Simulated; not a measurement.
**Run report: Ge2H3ClF2, molecular dynamics (part 1 of 5)**

Ge2H3ClF2, computed with RKS PBE/def2-SVP.

It belongs to a series of runs on one base structure; here: dynamics from the start. Figures and captions count atoms from 1; the log counts them from 0 in places.

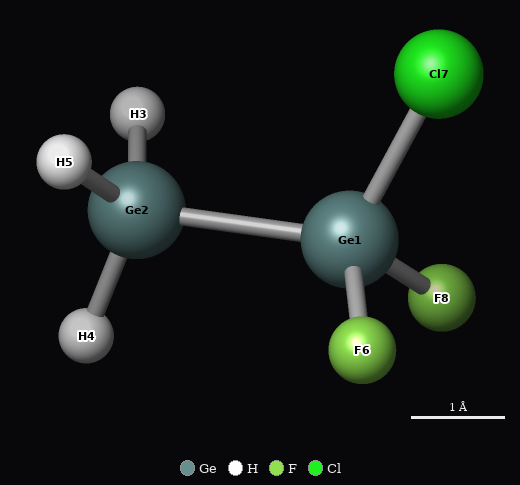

The starting structure (ball-and-stick view, seen at a tilt; atoms are numbered from 1 in the order of the input). Sticks mark near contacts.

Summary

- outcome: finished
- mean temperature over the second half: 240 K
- trajectory: 300 steps, 150 fs
- ensemble: nvt_langevin
- temperature in the input: 500.0 K
- time step: 0.5 fs
- potential energy (last step): −130994.9067 eV
- mean-field energy (last step): −130994.9067 eV
- largest force (length of the vector) (last step): 1.068 eV/Å
- hardware: 4 threads of Intel Xeon @ 2.50GHz (Skylake/Cascade Lake), 12 GiB of memory available, shared host
- wall time: 5.7 min (CPU time 21 min)
- peak memory: 0.24 GiB

Remarks

So short a trajectory is not equilibrated. The logged temperature at the start can lie below the typed one, since it is counted over all degrees of freedom. The temperature stays far from the 500 K of the thermostat over the second half: the run isn't equilibrated.

Input file
```yaml
crystal:
  periodic: [false, false, false]
  atoms:
    - { symbol: Ge, position_ang: [-0.018802, 0.050372, 0.043502] }
    - { symbol: Ge, position_ang: [-0.001197, 0.000618, 2.479612] }
    - { symbol: H, position_ang: [-1.461581, -0.191312, 2.946208] }
    - { symbol: H, position_ang: [0.892097, -1.177456, 2.929252] }
    - { symbol: H, position_ang: [0.56639, 1.353871, 2.963042] }
    - { symbol: F, position_ang: [1.593117, 0.213268, -0.620863] }
    - { symbol: Cl, position_ang: [-1.213732, 1.641532, -0.807984] }
    - { symbol: F, position_ang: [-0.608891, -1.450293, -0.638669] }
basis:
  gaussian: { orbitals: def2-SVP }
hamiltonian:
  xc: pbe
md:
  timestep: 0.5
  n_steps: 300
  ensemble: nvt_langevin
  temperature: 500.0
  initial_velocities: maxwell_boltzmann
  seed: 464850
  friction: 0.001
```

Launch command:
```bash
dft run input.yaml --threads 4 --pin off --max-ram 5120MiB --backend cpu --events-out ev --progress --plain --runs-dir out
```

Output
```
Engine: dft, x86_64-unknown-linux-gnu
Functional definition: PBE
  parameter kappa = 0.804
  parameter beta = 0.06672455060314922
  exchange = pbe_x(kappa = kappa, mu = beta*pi^2/3)
  correlation = pbe_c(beta = beta)
1367 factors; their error is unknown
mean field evaluation 1: about -130990.9555 eV, gradient 5.4e1 eV
mean field evaluation 2: about -130966.9652 eV, gradient 1.3e2 eV
mean field evaluation 4: about -130995.2154 eV, gradient 6.0e0 eV
mean field evaluation 8: about -130995.1845 eV, gradient 1.0e-1 eV
mean field evaluation 16: about -130995.1846 eV, gradient 1.0e-5 eV
mean field -130995.18456367 eV, -4813.9842409898 hartree, gradient 1.0e-5 eV, S^2 0.000000; 0 other end points of the search recorded, 0 dependent functions left out
the calculation of the forces begins
reference -130995.18459924 eV, -4813.9842422970 hartree; 51, 51 occupied and 74, 74 virtual orbitals, 1367 factors
md step     0: t =     0.00 fs  T =   437.5 K  F+E_penalty+E_count = -130995.18456367 eV  E_kin = 0.452410 eV  (27 SCF iters)
these checks for a lower state are left out or cut short: starts, cluster_reference, orbital_swaps, neighbouring_geometries, increment
1367 factors; their error is unknown
mean field -130995.18106970 eV, -4813.9841125885 hartree, gradient 3.7e-5 eV, S^2 0.000000; 0 other end points of the search recorded, 0 dependent functions left out
the calculation of the forces begins
reference -130995.18110533 eV, -4813.9841138980 hartree; 51, 51 occupied and 74, 74 virtual orbitals, 1367 factors
md step     1: t =     0.50 fs  T =   438.0 K  F+E_penalty+E_count = -130995.18106970 eV  E_kin = 0.452884 eV  (26 SCF iters)
[... from here on the SCF iterations and repeated set-up lines of each step are left out, up to the last step ...]
md step     2: t =     1.00 fs  T =   424.1 K  F+E_penalty+E_count = -130995.17164197 eV  E_kin = 0.438520 eV  (26 SCF iters)
md step     3: t =     1.50 fs  T =   415.6 K  F+E_penalty+E_count = -130995.15748520 eV  E_kin = 0.429745 eV  (26 SCF iters)
md step     4: t =     2.00 fs  T =   399.5 K  F+E_penalty+E_count = -130995.13994792 eV  E_kin = 0.413075 eV  (26 SCF iters)
md step     5: t =     2.50 fs  T =   385.9 K  F+E_penalty+E_count = -130995.12017849 eV  E_kin = 0.399014 eV  (26 SCF iters)
md step     6: t =     3.00 fs  T =   361.4 K  F+E_penalty+E_count = -130995.09961443 eV  E_kin = 0.373759 eV  (26 SCF iters)
md step     7: t =     3.50 fs  T =   344.2 K  F+E_penalty+E_count = -130995.08012176 eV  E_kin = 0.355924 eV  (26 SCF iters)
md step     8: t =     4.00 fs  T =   320.4 K  F+E_penalty+E_count = -130995.06303239 eV  E_kin = 0.331292 eV  (26 SCF iters)
md step     9: t =     4.50 fs  T =   305.6 K  F+E_penalty+E_count = -130995.04899580 eV  E_kin = 0.316014 eV  (27 SCF iters)
md step    10: t =     5.00 fs  T =   297.2 K  F+E_penalty+E_count = -130995.03820355 eV  E_kin = 0.307341 eV  (27 SCF iters)
md step    11: t =     5.50 fs  T =   284.1 K  F+E_penalty+E_count = -130995.03055496 eV  E_kin = 0.293773 eV  (27 SCF iters)
md step    12: t =     6.00 fs  T =   271.9 K  F+E_penalty+E_count = -130995.02558788 eV  E_kin = 0.281145 eV  (27 SCF iters)
md step    13: t =     6.50 fs  T =   270.2 K  F+E_penalty+E_count = -130995.02315693 eV  E_kin = 0.279402 eV  (27 SCF iters)
md step    14: t =     7.00 fs  T =   275.3 K  F+E_penalty+E_count = -130995.02278253 eV  E_kin = 0.284698 eV  (27 SCF iters)
md step    15: t =     7.50 fs  T =   278.9 K  F+E_penalty+E_count = -130995.02262339 eV  E_kin = 0.288394 eV  (27 SCF iters)
md step    16: t =     8.00 fs  T =   274.5 K  F+E_penalty+E_count = -130995.02098709 eV  E_kin = 0.283833 eV  (27 SCF iters)
md step    17: t =     8.50 fs  T =   271.5 K  F+E_penalty+E_count = -130995.01709830 eV  E_kin = 0.280736 eV  (27 SCF iters)
md step    18: t =     9.00 fs  T =   264.9 K  F+E_penalty+E_count = -130995.01034397 eV  E_kin = 0.273931 eV  (27 SCF iters)
md step    19: t =     9.50 fs  T =   264.5 K  F+E_penalty+E_count = -130995.00046263 eV  E_kin = 0.273512 eV  (27 SCF iters)
md step    20: t =    10.00 fs  T =   253.1 K  F+E_penalty+E_count = -130994.98774781 eV  E_kin = 0.261692 eV  (27 SCF iters)
md step    21: t =    10.50 fs  T =   239.7 K  F+E_penalty+E_count = -130994.97277850 eV  E_kin = 0.247825 eV  (27 SCF iters)
md step    22: t =    11.00 fs  T =   224.2 K  F+E_penalty+E_count = -130994.95702520 eV  E_kin = 0.231840 eV  (27 SCF iters)
md step    23: t =    11.50 fs  T =   211.5 K  F+E_penalty+E_count = -130994.94294715 eV  E_kin = 0.218735 eV  (27 SCF iters)
md step    24: t =    12.00 fs  T =   206.5 K  F+E_penalty+E_count = -130994.93245236 eV  E_kin = 0.213518 eV  (27 SCF iters)
md step    25: t =    12.50 fs  T =   205.9 K  F+E_penalty+E_count = -130994.92756303 eV  E_kin = 0.212926 eV  (27 SCF iters)
md step    26: t =    13.00 fs  T =   206.3 K  F+E_penalty+E_count = -130994.92994523 eV  E_kin = 0.213301 eV  (28 SCF iters)
md step    27: t =    13.50 fs  T =   216.2 K  F+E_penalty+E_count = -130994.93939585 eV  E_kin = 0.223546 eV  (28 SCF iters)
md step    28: t =    14.00 fs  T =   228.9 K  F+E_penalty+E_count = -130994.95506558 eV  E_kin = 0.236749 eV  (28 SCF iters)
md step    29: t =    14.50 fs  T =   244.7 K  F+E_penalty+E_count = -130994.97516569 eV  E_kin = 0.253083 eV  (27 SCF iters)
md step    30: t =    15.00 fs  T =   270.5 K  F+E_penalty+E_count = -130994.99702153 eV  E_kin = 0.279692 eV  (27 SCF iters)
md step    31: t =    15.50 fs  T =   292.8 K  F+E_penalty+E_count = -130995.01845011 eV  E_kin = 0.302766 eV  (27 SCF iters)
md step    32: t =    16.00 fs  T =   302.9 K  F+E_penalty+E_count = -130995.03693693 eV  E_kin = 0.313226 eV  (27 SCF iters)
md step    33: t =    16.50 fs  T =   304.4 K  F+E_penalty+E_count = -130995.05065660 eV  E_kin = 0.314818 eV  (27 SCF iters)
md step    34: t =    17.00 fs  T =   309.5 K  F+E_penalty+E_count = -130995.05877282 eV  E_kin = 0.320076 eV  (27 SCF iters)
md step    35: t =    17.50 fs  T =   320.6 K  F+E_penalty+E_count = -130995.06106369 eV  E_kin = 0.331562 eV  (27 SCF iters)
md step    36: t =    18.00 fs  T =   314.0 K  F+E_penalty+E_count = -130995.05831373 eV  E_kin = 0.324657 eV  (27 SCF iters)
md step    37: t =    18.50 fs  T =   310.5 K  F+E_penalty+E_count = -130995.05187476 eV  E_kin = 0.321133 eV  (27 SCF iters)
md step    38: t =    19.00 fs  T =   296.7 K  F+E_penalty+E_count = -130995.04329524 eV  E_kin = 0.306793 eV  (28 SCF iters)
md step    39: t =    19.50 fs  T =   287.7 K  F+E_penalty+E_count = -130995.03429018 eV  E_kin = 0.297555 eV  (28 SCF iters)
md step    40: t =    20.00 fs  T =   284.7 K  F+E_penalty+E_count = -130995.02675765 eV  E_kin = 0.294360 eV  (28 SCF iters)
md step    41: t =    20.50 fs  T =   284.1 K  F+E_penalty+E_count = -130995.02169940 eV  E_kin = 0.293780 eV  (28 SCF iters)
md step    42: t =    21.00 fs  T =   284.0 K  F+E_penalty+E_count = -130995.01931203 eV  E_kin = 0.293631 eV  (27 SCF iters)
md step    43: t =    21.50 fs  T =   282.4 K  F+E_penalty+E_count = -130995.01992735 eV  E_kin = 0.291974 eV  (27 SCF iters)
md step    44: t =    22.00 fs  T =   278.6 K  F+E_penalty+E_count = -130995.02347963 eV  E_kin = 0.288130 eV  (27 SCF iters)
md step    45: t =    22.50 fs  T =   284.2 K  F+E_penalty+E_count = -130995.02949269 eV  E_kin = 0.293894 eV  (27 SCF iters)
md step    46: t =    23.00 fs  T =   291.5 K  F+E_penalty+E_count = -130995.03689124 eV  E_kin = 0.301462 eV  (27 SCF iters)
md step    47: t =    23.50 fs  T =   290.0 K  F+E_penalty+E_count = -130995.04446809 eV  E_kin = 0.299834 eV  (27 SCF iters)
md step    48: t =    24.00 fs  T =   298.4 K  F+E_penalty+E_count = -130995.05063162 eV  E_kin = 0.308532 eV  (27 SCF iters)
md step    49: t =    24.50 fs  T =   297.0 K  F+E_penalty+E_count = -130995.05359514 eV  E_kin = 0.307147 eV  (27 SCF iters)
md step    50: t =    25.00 fs  T =   303.5 K  F+E_penalty+E_count = -130995.05173887 eV  E_kin = 0.313795 eV  (27 SCF iters)
md step    51: t =    25.50 fs  T =   290.8 K  F+E_penalty+E_count = -130995.04401013 eV  E_kin = 0.300711 eV  (27 SCF iters)
md step    52: t =    26.00 fs  T =   291.5 K  F+E_penalty+E_count = -130995.03018750 eV  E_kin = 0.301442 eV  (27 SCF iters)
md step    53: t =    26.50 fs  T =   274.2 K  F+E_penalty+E_count = -130995.01086843 eV  E_kin = 0.283548 eV  (27 SCF iters)
md step    54: t =    27.00 fs  T =   252.4 K  F+E_penalty+E_count = -130994.98769746 eV  E_kin = 0.261028 eV  (27 SCF iters)
md step    55: t =    27.50 fs  T =   228.9 K  F+E_penalty+E_count = -130994.96255503 eV  E_kin = 0.236722 eV  (27 SCF iters)
md step    56: t =    28.00 fs  T =   208.2 K  F+E_penalty+E_count = -130994.93806510 eV  E_kin = 0.215257 eV  (27 SCF iters)
md step    57: t =    28.50 fs  T =   187.6 K  F+E_penalty+E_count = -130994.91742991 eV  E_kin = 0.194017 eV  (27 SCF iters)
md step    58: t =    29.00 fs  T =   175.7 K  F+E_penalty+E_count = -130994.90316998 eV  E_kin = 0.181729 eV  (27 SCF iters)
md step    59: t =    29.50 fs  T =   169.8 K  F+E_penalty+E_count = -130994.89651752 eV  E_kin = 0.175583 eV  (28 SCF iters)
md step    60: t =    30.00 fs  T =   171.4 K  F+E_penalty+E_count = -130994.89711126 eV  E_kin = 0.177200 eV  (28 SCF iters)
md step    61: t =    30.50 fs  T =   173.8 K  F+E_penalty+E_count = -130994.90278842 eV  E_kin = 0.179691 eV  (28 SCF iters)
md step    62: t =    31.00 fs  T =   178.0 K  F+E_penalty+E_count = -130994.91074712 eV  E_kin = 0.184050 eV  (27 SCF iters)
md step    63: t =    31.50 fs  T =   182.5 K  F+E_penalty+E_count = -130994.91873133 eV  E_kin = 0.188756 eV  (27 SCF iters)
md step    64: t =    32.00 fs  T =   185.8 K  F+E_penalty+E_count = -130994.92461877 eV  E_kin = 0.192184 eV  (27 SCF iters)
md step    65: t =    32.50 fs  T =   191.5 K  F+E_penalty+E_count = -130994.92681861 eV  E_kin = 0.198064 eV  (27 SCF iters)
md step    66: t =    33.00 fs  T =   189.0 K  F+E_penalty+E_count = -130994.92476888 eV  E_kin = 0.195409 eV  (27 SCF iters)
md step    67: t =    33.50 fs  T =   187.9 K  F+E_penalty+E_count = -130994.91856714 eV  E_kin = 0.194300 eV  (27 SCF iters)
md step    68: t =    34.00 fs  T =   177.6 K  F+E_penalty+E_count = -130994.90927594 eV  E_kin = 0.183675 eV  (27 SCF iters)
md step    69: t =    34.50 fs  T =   164.9 K  F+E_penalty+E_count = -130994.89891372 eV  E_kin = 0.170488 eV  (27 SCF iters)
md step    70: t =    35.00 fs  T =   155.8 K  F+E_penalty+E_count = -130994.88921107 eV  E_kin = 0.161088 eV  (27 SCF iters)
md step    71: t =    35.50 fs  T =   147.5 K  F+E_penalty+E_count = -130994.88172732 eV  E_kin = 0.152488 eV  (27 SCF iters)
md step    72: t =    36.00 fs  T =   145.7 K  F+E_penalty+E_count = -130994.87793929 eV  E_kin = 0.150666 eV  (27 SCF iters)
md step    73: t =    36.50 fs  T =   145.5 K  F+E_penalty+E_count = -130994.87833430 eV  E_kin = 0.150469 eV  (29 SCF iters)
md step    74: t =    37.00 fs  T =   150.5 K  F+E_penalty+E_count = -130994.88299022 eV  E_kin = 0.155582 eV  (29 SCF iters)
md step    75: t =    37.50 fs  T =   166.1 K  F+E_penalty+E_count = -130994.89271033 eV  E_kin = 0.171733 eV  (28 SCF iters)
md step    76: t =    38.00 fs  T =   179.3 K  F+E_penalty+E_count = -130994.90701431 eV  E_kin = 0.185403 eV  (28 SCF iters)
md step    77: t =    38.50 fs  T =   194.3 K  F+E_penalty+E_count = -130994.92474490 eV  E_kin = 0.200893 eV  (27 SCF iters)
md step    78: t =    39.00 fs  T =   213.8 K  F+E_penalty+E_count = -130994.94567555 eV  E_kin = 0.221057 eV  (28 SCF iters)
md step    79: t =    39.50 fs  T =   235.6 K  F+E_penalty+E_count = -130994.96843672 eV  E_kin = 0.243658 eV  (28 SCF iters)
md step    80: t =    40.00 fs  T =   260.5 K  F+E_penalty+E_count = -130994.99103876 eV  E_kin = 0.269420 eV  (28 SCF iters)
md step    81: t =    40.50 fs  T =   284.0 K  F+E_penalty+E_count = -130995.01206934 eV  E_kin = 0.293643 eV  (28 SCF iters)
md step    82: t =    41.00 fs  T =   302.3 K  F+E_penalty+E_count = -130995.02951999 eV  E_kin = 0.312562 eV  (27 SCF iters)
md step    83: t =    41.50 fs  T =   325.0 K  F+E_penalty+E_count = -130995.04174271 eV  E_kin = 0.336041 eV  (28 SCF iters)
md step    84: t =    42.00 fs  T =   321.6 K  F+E_penalty+E_count = -130995.04797338 eV  E_kin = 0.332539 eV  (28 SCF iters)
md step    85: t =    42.50 fs  T =   315.7 K  F+E_penalty+E_count = -130995.04818864 eV  E_kin = 0.326409 eV  (28 SCF iters)
md step    86: t =    43.00 fs  T =   311.4 K  F+E_penalty+E_count = -130995.04301513 eV  E_kin = 0.322027 eV  (29 SCF iters)
md step    87: t =    43.50 fs  T =   305.3 K  F+E_penalty+E_count = -130995.03407200 eV  E_kin = 0.315725 eV  (28 SCF iters)
md step    88: t =    44.00 fs  T =   289.1 K  F+E_penalty+E_count = -130995.02416961 eV  E_kin = 0.298968 eV  (28 SCF iters)
md step    89: t =    44.50 fs  T =   287.2 K  F+E_penalty+E_count = -130995.01627087 eV  E_kin = 0.296975 eV  (27 SCF iters)
md step    90: t =    45.00 fs  T =   281.5 K  F+E_penalty+E_count = -130995.01202090 eV  E_kin = 0.291077 eV  (26 SCF iters)
md step    91: t =    45.50 fs  T =   275.1 K  F+E_penalty+E_count = -130995.01235640 eV  E_kin = 0.284465 eV  (26 SCF iters)
md step    92: t =    46.00 fs  T =   276.1 K  F+E_penalty+E_count = -130995.01646834 eV  E_kin = 0.285461 eV  (26 SCF iters)
md step    93: t =    46.50 fs  T =   283.9 K  F+E_penalty+E_count = -130995.02255492 eV  E_kin = 0.293580 eV  (26 SCF iters)
md step    94: t =    47.00 fs  T =   287.7 K  F+E_penalty+E_count = -130995.02883905 eV  E_kin = 0.297553 eV  (26 SCF iters)
md step    95: t =    47.50 fs  T =   283.7 K  F+E_penalty+E_count = -130995.03287821 eV  E_kin = 0.293324 eV  (26 SCF iters)
md step    96: t =    48.00 fs  T =   290.0 K  F+E_penalty+E_count = -130995.03305611 eV  E_kin = 0.299882 eV  (26 SCF iters)
md step    97: t =    48.50 fs  T =   288.1 K  F+E_penalty+E_count = -130995.02829126 eV  E_kin = 0.297911 eV  (26 SCF iters)
md step    98: t =    49.00 fs  T =   281.2 K  F+E_penalty+E_count = -130995.01834003 eV  E_kin = 0.290825 eV  (27 SCF iters)
md step    99: t =    49.50 fs  T =   270.1 K  F+E_penalty+E_count = -130995.00384999 eV  E_kin = 0.279270 eV  (27 SCF iters)
md step   100: t =    50.00 fs  T =   250.5 K  F+E_penalty+E_count = -130994.98596436 eV  E_kin = 0.259003 eV  (27 SCF iters)
md step   101: t =    50.50 fs  T =   232.0 K  F+E_penalty+E_count = -130994.96602022 eV  E_kin = 0.239933 eV  (27 SCF iters)
md step   102: t =    51.00 fs  T =   210.8 K  F+E_penalty+E_count = -130994.94583130 eV  E_kin = 0.217960 eV  (27 SCF iters)
md step   103: t =    51.50 fs  T =   198.6 K  F+E_penalty+E_count = -130994.92719709 eV  E_kin = 0.205346 eV  (28 SCF iters)
md step   104: t =    52.00 fs  T =   184.0 K  F+E_penalty+E_count = -130994.91186342 eV  E_kin = 0.190260 eV  (28 SCF iters)
md step   105: t =    52.50 fs  T =   177.0 K  F+E_penalty+E_count = -130994.90044033 eV  E_kin = 0.183017 eV  (28 SCF iters)
md step   106: t =    53.00 fs  T =   173.2 K  F+E_penalty+E_count = -130994.89324631 eV  E_kin = 0.179075 eV  (28 SCF iters)
md step   107: t =    53.50 fs  T =   167.9 K  F+E_penalty+E_count = -130994.89099242 eV  E_kin = 0.173645 eV  (28 SCF iters)
md step   108: t =    54.00 fs  T =   171.5 K  F+E_penalty+E_count = -130994.89416940 eV  E_kin = 0.177347 eV  (28 SCF iters)
md step   109: t =    54.50 fs  T =   181.0 K  F+E_penalty+E_count = -130994.90251738 eV  E_kin = 0.187207 eV  (27 SCF iters)
md step   110: t =    55.00 fs  T =   185.8 K  F+E_penalty+E_count = -130994.91392095 eV  E_kin = 0.192093 eV  (27 SCF iters)
md step   111: t =    55.50 fs  T =   197.7 K  F+E_penalty+E_count = -130994.92729891 eV  E_kin = 0.204404 eV  (27 SCF iters)
md step   112: t =    56.00 fs  T =   210.6 K  F+E_penalty+E_count = -130994.94185579 eV  E_kin = 0.217765 eV  (27 SCF iters)
md step   113: t =    56.50 fs  T =   222.9 K  F+E_penalty+E_count = -130994.95624949 eV  E_kin = 0.230484 eV  (27 SCF iters)
md step   114: t =    57.00 fs  T =   241.4 K  F+E_penalty+E_count = -130994.96931726 eV  E_kin = 0.249653 eV  (27 SCF iters)
md step   115: t =    57.50 fs  T =   252.0 K  F+E_penalty+E_count = -130994.97943433 eV  E_kin = 0.260553 eV  (27 SCF iters)
md step   116: t =    58.00 fs  T =   261.5 K  F+E_penalty+E_count = -130994.98558900 eV  E_kin = 0.270454 eV  (27 SCF iters)
md step   117: t =    58.50 fs  T =   266.0 K  F+E_penalty+E_count = -130994.98754329 eV  E_kin = 0.275078 eV  (27 SCF iters)
md step   118: t =    59.00 fs  T =   269.9 K  F+E_penalty+E_count = -130994.98579453 eV  E_kin = 0.279073 eV  (27 SCF iters)
md step   119: t =    59.50 fs  T =   266.1 K  F+E_penalty+E_count = -130994.98166566 eV  E_kin = 0.275214 eV  (27 SCF iters)
md step   120: t =    60.00 fs  T =   261.9 K  F+E_penalty+E_count = -130994.97702051 eV  E_kin = 0.270819 eV  (28 SCF iters)
md step   121: t =    60.50 fs  T =   260.5 K  F+E_penalty+E_count = -130994.97426912 eV  E_kin = 0.269354 eV  (27 SCF iters)
md step   122: t =    61.00 fs  T =   269.6 K  F+E_penalty+E_count = -130994.97586977 eV  E_kin = 0.278762 eV  (27 SCF iters)
md step   123: t =    61.50 fs  T =   276.8 K  F+E_penalty+E_count = -130994.98307533 eV  E_kin = 0.286185 eV  (27 SCF iters)
md step   124: t =    62.00 fs  T =   291.3 K  F+E_penalty+E_count = -130994.99612099 eV  E_kin = 0.301254 eV  (27 SCF iters)
md step   125: t =    62.50 fs  T =   310.2 K  F+E_penalty+E_count = -130995.01316349 eV  E_kin = 0.320809 eV  (27 SCF iters)
md step   126: t =    63.00 fs  T =   326.6 K  F+E_penalty+E_count = -130995.03168551 eV  E_kin = 0.337723 eV  (27 SCF iters)
md step   127: t =    63.50 fs  T =   345.3 K  F+E_penalty+E_count = -130995.04932369 eV  E_kin = 0.357062 eV  (27 SCF iters)
md step   128: t =    64.00 fs  T =   349.0 K  F+E_penalty+E_count = -130995.06299020 eV  E_kin = 0.360907 eV  (27 SCF iters)
md step   129: t =    64.50 fs  T =   352.3 K  F+E_penalty+E_count = -130995.07085923 eV  E_kin = 0.364264 eV  (27 SCF iters)
md step   130: t =    65.00 fs  T =   354.0 K  F+E_penalty+E_count = -130995.07239723 eV  E_kin = 0.366014 eV  (27 SCF iters)
md step   131: t =    65.50 fs  T =   344.5 K  F+E_penalty+E_count = -130995.06788974 eV  E_kin = 0.356284 eV  (27 SCF iters)
md step   132: t =    66.00 fs  T =   338.4 K  F+E_penalty+E_count = -130995.05848744 eV  E_kin = 0.349953 eV  (27 SCF iters)
md step   133: t =    66.50 fs  T =   328.9 K  F+E_penalty+E_count = -130995.04537079 eV  E_kin = 0.340079 eV  (27 SCF iters)
md step   134: t =    67.00 fs  T =   309.0 K  F+E_penalty+E_count = -130995.02988373 eV  E_kin = 0.319522 eV  (27 SCF iters)
md step   135: t =    67.50 fs  T =   294.5 K  F+E_penalty+E_count = -130995.01364164 eV  E_kin = 0.304538 eV  (27 SCF iters)
md step   136: t =    68.00 fs  T =   283.2 K  F+E_penalty+E_count = -130994.99854963 eV  E_kin = 0.292829 eV  (27 SCF iters)
md step   137: t =    68.50 fs  T =   277.4 K  F+E_penalty+E_count = -130994.98641484 eV  E_kin = 0.286877 eV  (27 SCF iters)
md step   138: t =    69.00 fs  T =   269.7 K  F+E_penalty+E_count = -130994.97767834 eV  E_kin = 0.278932 eV  (27 SCF iters)
md step   139: t =    69.50 fs  T =   266.0 K  F+E_penalty+E_count = -130994.97252904 eV  E_kin = 0.275015 eV  (27 SCF iters)
md step   140: t =    70.00 fs  T =   256.7 K  F+E_penalty+E_count = -130994.97159506 eV  E_kin = 0.265413 eV  (27 SCF iters)
md step   141: t =    70.50 fs  T =   261.7 K  F+E_penalty+E_count = -130994.97470921 eV  E_kin = 0.270588 eV  (27 SCF iters)
md step   142: t =    71.00 fs  T =   273.2 K  F+E_penalty+E_count = -130994.98055083 eV  E_kin = 0.282527 eV  (28 SCF iters)
```
